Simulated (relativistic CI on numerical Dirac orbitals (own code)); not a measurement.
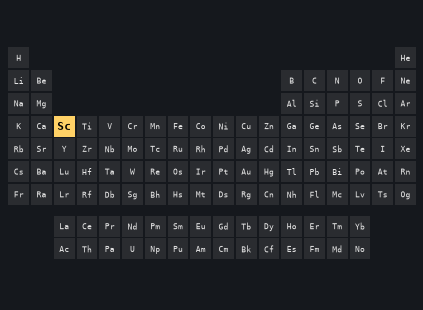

**Figure 1.** The place of scandium in the periodic table.

**Run report: Sc²⁺, relativistic CI calculation**

- system: Sc²⁺.
- method: Dirac-Coulomb-Breit CI, KLI orbitals optimised for each configuration, model QED (radiative potential, 1s self-energy scaled to tabulated hydrogen-like ionisation energies) (relativistic CI on numerical Dirac orbitals, in-house)

### Outcome

```
quantity                value
 outcome  ended with an error
```

### Diagnosis

The run ended with an error; the driver noted: KeyError(((3, 2), -3)).

### Input file
```
atom Sc  Z=21  charge=2  electrons=19
nucleus A=45  rms_radius_fm=3.5459
hamiltonian dirac-coulomb  breit=on  qed=on  c_scale=1
orbitals kli  potential=per-configuration
slater_scale 1
correlation none
mixing on
configurations
  [Ar] 3d
end
```

The program writes its results to a structured record and prints no log; tables and figures of this report are taken from that record.
